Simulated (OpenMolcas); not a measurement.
# CH2ClNSi (SMILES N#C[SiH2]Cl), step by step

Aim: the energy (HF/ANO-R0), then the energy (CASSCF(2,2)/ANO-R1), then the energy along one coordinate (CASPT2(2,2)/ANO-R1), then the energy along one coordinate (SC-NEVPT2(2,2)/ANO-R1), then an energy scan (MC-PDFT[tPBE](2,2)/ANO-R1) of CH2ClNSi. 

Program for the calculation: OpenMolcas 26.06.

### 1 The structure to begin with

CH2ClNSi has 6 atoms, charge 0, and is taken as a singlet. As SMILES, `N#C[SiH2]Cl`. The shape is that of a PBE0-D4/def2-TZVP optimisation.

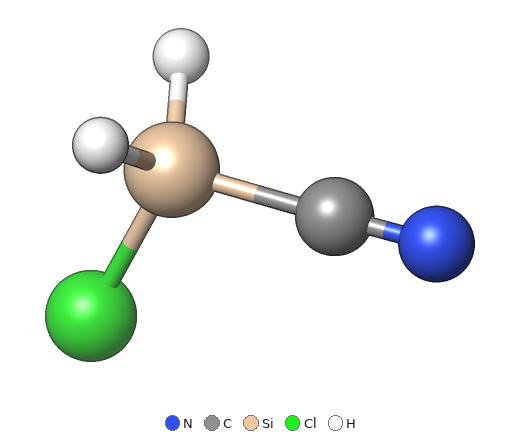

Viewed from a chosen angle; nitrogen blue, carbon grey, silicon light orange, chlorine green, hydrogen white.

### 2 A single-point energy at HF/ANO-R0 (sfX2C) (run 1)

Contents of coord.xyz:

```xyz
6

N      0.718400    -2.181700     0.871400
C      0.411500    -1.147500     0.468400
Si    -0.052400     0.521300    -0.167200
Cl    -1.890800     0.388400    -1.028300
H      0.951900     0.912500    -1.173900
H     -0.096700     1.443000     0.983200
```

Contents of step1.input:

```
* CH2ClNSi Hartree-Fock

&GATEWAY
  Coord = coord.xyz
  Basis = ANO-R0
  Group = NoSym

&SEWARD

&SCF
  PrOrbitals = 0

&LOCALISATION
  Occupied
  Freeze
  Pipek-Mezey

&LOCALISATION
  FileOrb = $Project.LocOrb
  Virtual
  Pipek-Mezey
```

Run with:

```bash
$ export MOLCAS_MEM=1860
$ pymolcas step1.input > step1.log
```

Output:

```text
--- Start Module: gateway ---
[...]
--- Stop Module: gateway /rc=_RC_ALL_IS_WELL_ ---
[...]
      Basis functions           30
[...]
       Convergence after  12 Iterations
[...]
::    Total SCF energy                               -843.5876164821
[...]
      Total spin, S                                     0.0000000000
[...]
      Total electronic charge=   46.000000
      Total            charge=   -0.000000
[...]
      Dipole Moment (debye):
      Origin of the operator (angstrom)=   -0.5686   -0.1515   -0.2529
                   X= -3.2577E-01               Y=  1.1841E+00               Z= -4.4864E-01           Total=  1.3075E+00
      Quadrupole Moment (debye*angstrom):
[...]
--- Start Module: localisation ---
[...]
--- Stop Module: localisation /rc=_RC_ALL_IS_WELL_ ---
--- Start Module: localisation ---
[...]
--- Stop Module: localisation /rc=_RC_ALL_IS_WELL_ ---
[...]
```

Run time: 1.9 s. Hardware: 1 thread of Intel Xeon 6975P-C (Granite Rapids), shared host; peak memory 0.38 GiB.

### 3 A single-point energy at CASSCF(2,2)/ANO-R1 (sfX2C, RICD fitting) (run 2)

coord.xyz is that of step 2.

Contents of step2.input:

```
&GATEWAY
  Coord
  coord.xyz
  Basis
  ANO-R0
  Group
  NoSym

&SEWARD

&RASSCF
  FileOrb
  $CurrDir/step1.LocOrb
  Alter
  1
  1 17 23
  Spin
  1
  Nactel
  2 0 0
  Inactive
  22
  Ras2
  2
  OrbListing
  Nothing
>>> COPY $Project.RunFile RUNFIL1
>>> COPY $Project.RasOrb INPORB

&GATEWAY
  Coord
  coord.xyz
  Basis
  ANO-R1
  Group
  NoSym
  RICD

&SEWARD
>>> COPY $Project.RunFile RUNFIL2

&EXPBAS

&RASSCF
  FileOrb
  $Project.ExpOrb
  Spin
  1
  Nactel
  2 0 0
  Inactive
  22
  Ras2
  2
  OrbListing
  Nothing
  OrbAppear
  Compact
```

Run with:

```bash
$ export MOLCAS_MEM=1860
$ pymolcas step2.input > step2.log
```

Output:

```text
--- Start Module: gateway ---
[...]
--- Stop Module: gateway /rc=_RC_ALL_IS_WELL_ ---
[...]
      Basis functions           30
[...]
      Number of active orbitals                  2
[...]
      Spin quantum number                      0.0
[...]
      Active orbitals                            2
[...]
      Number of CSFs                             3
[...]
      Number of root(s) required                 1
[...]
      Convergence after 10 iterations
[...]
      printout of CI-coefficients larger than  0.05 for root  1
      energy=    -843.594197
      conf/sym  11     Coeff  Weight
             1  20   0.99624 0.99250
             3  02  -0.08659 0.00750
      Natural orbitals and occupation numbers for root  1
      sym 1:   1.985003   0.014997
      ************************************************************************************************************************
      *                                                    Final results                                                     *
[...]
::    RASSCF root number  1 Total energy:   -843.59419738
[...]
      Basis functions           74
[...]
--- Start Module: expbas ---
[...]
--- Stop Module: expbas /rc=_RC_ALL_IS_WELL_ ---
--- Start Module: rasscf ---
[...]
      Convergence after 15 iterations
[...]
      Natural orbitals and occupation numbers for root  1
      sym 1:   1.981713   0.018287
      ************************************************************************************************************************
      *                                                    Final results                                                     *
[...]
::    RASSCF root number  1 Total energy:   -844.08847232
[...]
      Total electronic charge=   46.000000
      Total            charge=   -0.000000
[...]
      Dipole Moment (debye):
      Origin of the operator (angstrom)=   -0.5686   -0.1515   -0.2529
                   X=  1.8112E-01               Y=  3.1640E+00               Z= -7.3673E-01           Total=  3.2537E+00
      Quadrupole Moment (debye*angstrom):
[...]
--- Stop Module: rasscf /rc=_RC_ALL_IS_WELL_ ---
[...]
```

Wall time 6 s (1 thread of Intel Xeon 6975P-C (Granite Rapids), shared host); peak memory 0.38 GiB.

### 4 The energy along one coordinate at CASPT2(2,2)/ANO-R1 (sfX2C, RICD fitting, ipea shift 0.25 Eh, pt2 variant SS) (run 3)

Contents of step3.inp:

```
>>> EXPORT MOLCAS_PRINT=2
>>> COPY $CurrDir/step2.RasOrb $Project.RasOrb
>>> ForEach K in (1, 2, 3, 4, 5, 6, 7, 8, 9)

&GATEWAY
  Coord = $CurrDir/point$K.xyz
  Basis = ANO-R1
  Group = NoSym
  RICD

&SEWARD

&RASSCF
  FileOrb = $Project.RasOrb
  Spin = 1
  Nactel = 2 0 0
  Inactive = 22
  Ras2 = 2
  OrbListing = Nothing
  OrbAppear = Compact

&CASPT2
  Imaginary = 0.2
  Frozen = 12
>>> EndDo
```

Run with:

```bash
$ export MOLCAS_MEM=1860
$ pymolcas step3.inp > step3.log
```

Output:

```text
[...]
      Basis functions           74
[...]
      Number of active orbitals                  2
[...]
      Spin quantum number                      0.0
[...]
      Active orbitals                            2
[...]
      Number of CSFs                             3
[...]
      Number of root(s) required                 1
[...]
      Convergence after 11 iterations
[...]
      Natural orbitals and occupation numbers for root  1
      sym 1:   1.987382   0.012618
      ************************************************************************************************************************
      *                                                    Final results                                                     *
[...]
::    RASSCF root number  1 Total energy:   -844.07810519
[...]
::    CASPT2 Root  1     Total energy:   -844.58436310
[...]
      Convergence after 10 iterations
[...]
      Natural orbitals and occupation numbers for root  1
      sym 1:   1.981705   0.018295
      ************************************************************************************************************************
      *                                                    Final results                                                     *
[...]
      Convergence after 10 iterations
[...]
      Natural orbitals and occupation numbers for root  1
      sym 1:   1.794420   0.205580
      ************************************************************************************************************************
      *                                                    Final results                                                     *
[...]
      Convergence after 10 iterations
[...]
      Natural orbitals and occupation numbers for root  1
      sym 1:   1.587164   0.412836
      ************************************************************************************************************************
      *                                                    Final results                                                     *
[...]
      Convergence after  9 iterations
[...]
      Natural orbitals and occupation numbers for root  1
      sym 1:   1.312717   0.687283
      ************************************************************************************************************************
      *                                                    Final results                                                     *
[...]
::    RASSCF root number  1 Total energy:   -843.95115299
[...]
::    CASPT2 Root  1     Total energy:   -844.44913397
[...]
      Convergence after  7 iterations
[...]
::    RASSCF root number  1 Total energy:   -843.94748101
[...]
::    CASPT2 Root  1     Total energy:   -844.44468985
[...]
```

Run time: 37 s. Hardware: 1 thread of Intel Xeon 6975P-C (Granite Rapids), shared host; peak memory 0.08 GiB.

The scan, from its lowest point:

```csv
H5–Si3 (Å),energy (kJ/mol)
1.327,25.0
1.475,0.0
1.622,16.0
1.844,75.0
2.138,168.5
2.507,267.6
2.950,341.1
3.540,380.0
4.424,391.7
```

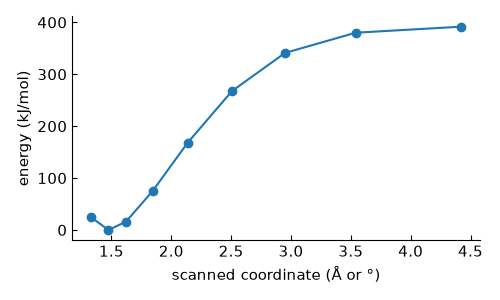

Energy along the scan.

### 5 The energy along one coordinate at SC-NEVPT2(2,2)/ANO-R1 (sfX2C, RICD fitting, pt2 variant SC-NEVPT2) (run 4)

Contents of step4.inp:

```
>>> EXPORT MOLCAS_PRINT=2
>>> COPY $CurrDir/step2.RasOrb $Project.RasOrb
>>> ForEach K in (1, 2, 3, 4, 5, 6, 7, 8, 9)

&GATEWAY
 Coord = $CurrDir/point$K.xyz
 Basis = ANO-R1
 Group = NoSym
 RICD

&SEWARD

&RASSCF
 FileOrb = $Project.RasOrb
 Spin = 1
 Nactel = 2 0 0
 Inactive = 22
 Ras2 = 2
 OrbListing = Nothing
 OrbAppear = Compact

&CASPT2
 SC-NEVPT2
 Frozen = 12
>>> EndDo
```

Run with:

```bash
$ export MOLCAS_MEM=1860
$ pymolcas step4.inp > step4.log
```

Output:

```text
[...]
      Basis functions           74
[...]
      Number of active orbitals                  2
[...]
      Spin quantum number                      0.0
[...]
      Active orbitals                            2
[...]
      Number of CSFs                             3
[...]
      Number of root(s) required                 1
[...]
      Convergence after 11 iterations
[...]
      printout of CI-coefficients larger than  0.05 for root  1
      energy=    -844.078105
      conf/sym  11     Coeff  Weight
             1  20   0.99684 0.99369
             3  02  -0.07943 0.00631
      Natural orbitals and occupation numbers for root  1
      sym 1:   1.987382   0.012618
      ************************************************************************************************************************
      *                                                    Final results                                                     *
[...]
::    RASSCF root number  1 Total energy:   -844.07810519
[...]
      E2 (Variational):          -0.4992650535
[...]
::    SC-NEVPT2 Root  1     Total energy:   -844.57735068
[...]
      Convergence after 10 iterations
[...]
      Natural orbitals and occupation numbers for root  1
      sym 1:   1.981705   0.018295
      ************************************************************************************************************************
      *                                                    Final results                                                     *
[...]
      Convergence after 10 iterations
[...]
      Natural orbitals and occupation numbers for root  1
      sym 1:   1.794420   0.205580
      ************************************************************************************************************************
      *                                                    Final results                                                     *
[...]
      Convergence after 10 iterations
[...]
      Natural orbitals and occupation numbers for root  1
      sym 1:   1.587164   0.412836
      ************************************************************************************************************************
      *                                                    Final results                                                     *
[...]
      Convergence after  9 iterations
[...]
::    RASSCF root number  1 Total energy:   -843.95115299
[...]
::    SC-NEVPT2 Root  1     Total energy:   -844.44685212
[...]
      Convergence after  7 iterations
[...]
::    RASSCF root number  1 Total energy:   -843.94748101
[...]
      E2 (Variational):          -0.4952415209
[...]
      Reference weight:           0.82985
[...]
::    SC-NEVPT2 Root  1     Total energy:   -844.44272254
[...]
```

Run time: 35 s. Hardware: 1 thread of Intel Xeon 6975P-C (Granite Rapids), shared host; peak memory 0.08 GiB.

The scan, from its lowest point:

```csv
H5–Si3 (Å),energy (kJ/mol)
1.327,27.4
1.475,0.0
1.622,14.3
1.844,71.3
2.138,163.0
2.507,260.7
2.950,332.8
3.540,370.0
4.424,380.8
```

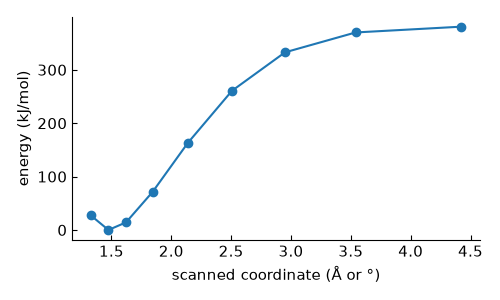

Energy along the scan.

### 6 The energy along one coordinate at MC-PDFT[tPBE](2,2)/ANO-R1 (sfX2C, RICD fitting) (run 5)

Contents of step5.inp:

```
>>> EXPORT MOLCAS_PRINT=2
>>> COPY $CurrDir/step2.RasOrb $Project.RasOrb
>>> ForEach K in (1, 2, 3, 4, 5, 6, 7, 8, 9)
&GATEWAY
Coord=$CurrDir/point$K.xyz
Basis=ANO-R1
Group=NoSym
RICD
&SEWARD
&RASSCF
FileOrb=$Project.RasOrb
Spin=1
Nactel=2 0 0
Inactive=22
Ras2=2
OrbListing=Nothing
OrbAppear=Compact
&MCPDFT
KSDFT=T:PBE
>>> EndDo
```

Run with:

```bash
$ export MOLCAS_MEM=1860
$ pymolcas step5.inp > step5.log
```

Output:

```text
--- Start Module: gateway ---
[...]
      Basis functions           74
[...]
      Number of active orbitals                  2
[...]
      Spin quantum number                      0.0
[...]
      Active orbitals                            2
[...]
      Number of CSFs                             3
[...]
      Number of root(s) required                 1
[...]
      Convergence after 11 iterations
[...]
      printout of CI-coefficients larger than  0.05 for root  1
      energy=    -844.078105
      conf/sym  11     Coeff  Weight
             1  20   0.99684 0.99369
             3  02  -0.07943 0.00631
      Natural orbitals and occupation numbers for root  1
      sym 1:   1.987382   0.012618
      ************************************************************************************************************************
      *                                                    Final results                                                     *
[...]
::    RASSCF root number  1 Total energy:   -844.07810519
[...]
::    MCPDFT root number  1 Total energy:   -845.42216307
[...]
      Convergence after 10 iterations
[...]
      Natural orbitals and occupation numbers for root  1
      sym 1:   1.981705   0.018295
      ************************************************************************************************************************
      *                                                    Final results                                                     *
[...]
      Convergence after 10 iterations
[...]
      Natural orbitals and occupation numbers for root  1
      sym 1:   1.794420   0.205580
      ************************************************************************************************************************
      *                                                    Final results                                                     *
[...]
      Convergence after 10 iterations
[...]
      Natural orbitals and occupation numbers for root  1
      sym 1:   1.587164   0.412836
      ************************************************************************************************************************
      *                                                    Final results                                                     *
[...]
      Convergence after  9 iterations
[...]
::    RASSCF root number  1 Total energy:   -843.95115299
[...]
::    MCPDFT root number  1 Total energy:   -845.28489234
[...]
      Convergence after  7 iterations
[...]
::    RASSCF root number  1 Total energy:   -843.94748101
[...]
      Total electronic charge=   46.000000
      Total            charge=   -0.000000
[...]
::    MCPDFT root number  1 Total energy:   -845.28125774
[...]
```

It took 38 s on 1 thread of Intel Xeon 6975P-C (Granite Rapids), shared host; peak memory 0.08 GiB.

The scan, from its lowest point:

```csv
H5–Si3 (Å),energy (kJ/mol)
1.327,27.5
1.475,0.0
1.622,13.5
1.844,69.4
2.138,161.8
2.507,264.8
2.950,345.7
3.540,387.9
4.424,397.5
```

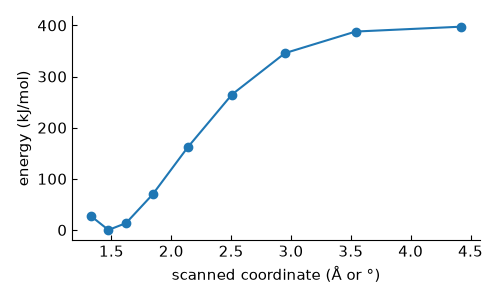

Energy along the scan.

### 7 Summary of results

| quantity | value |
| --- | --- |
| run 1, HF/ANO-R0: total energy | -843.58762 Eh |
| run 1, HF/ANO-R0: dipole moment | 1.31 D |
| run 1, HF/ANO-R0: HOMO energy | -12.49 eV |
| run 1, HF/ANO-R0: LUMO energy | 2.53 eV |
| run 1, HF/ANO-R0: HOMO–LUMO gap | 15.02 eV |
| run 2, CASSCF(2,2)/ANO-R1: total energy | -844.08847 Eh |
| run 2, CASSCF(2,2)/ANO-R1: dipole moment (CASSCF density) | 3.25 D |
| run 3, CASPT2(2,2)/ANO-R1: lowest energy of the scan | -844.59388 Eh |
| run 4, SC-NEVPT2(2,2)/ANO-R1: lowest energy of the scan | -844.58778 Eh |
| run 5, MC-PDFT[tPBE](2,2)/ANO-R1: lowest energy of the scan | -845.43265 Eh |
